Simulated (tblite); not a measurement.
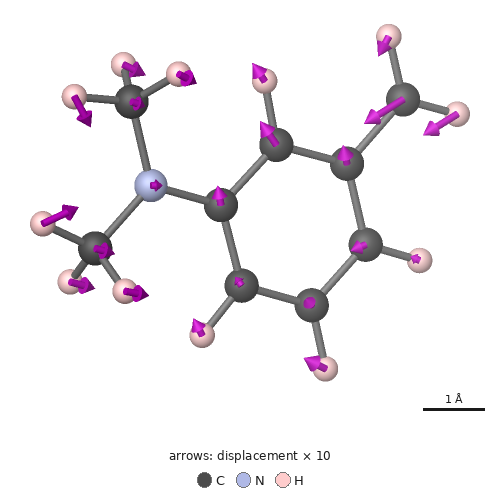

This is a relaxation of C9H12N (charge +1). The starting structure is drawn; purple arrows show the displacements, magnified 10 times. The two geometries are superimposed by the best rigid fit.

Style: ball-and-stick. Shown at a tilt.

Method: GFN2-xTB geometry optimisation, gas phase (tblite 0.8.0). 

What happened in the run?

Answer. The largest move after the best rigid fit is that of a C atom, 0.083 Å. By element the largest moves are C 0.083 Å, H 0.073 Å, N 0.020 Å. Near-neighbour distances that change, for instance: C–C 1.463 → 1.372 Å, C–C 1.397 → 1.435 Å, C–N 1.387 → 1.351 Å, C–C 1.393 → 1.371 Å. Among the angles between lasting bonds that change: H–C–H 120.3° → 117.1°, N–C–H 112.6° → 109.5°, C–C–H 119.2° → 121.6°. After 23 geometry steps the energy has fallen by 25.8 kJ/mol. The run took 0.41 s on 1 thread of Arm Neoverse N1, with other jobs on the host.
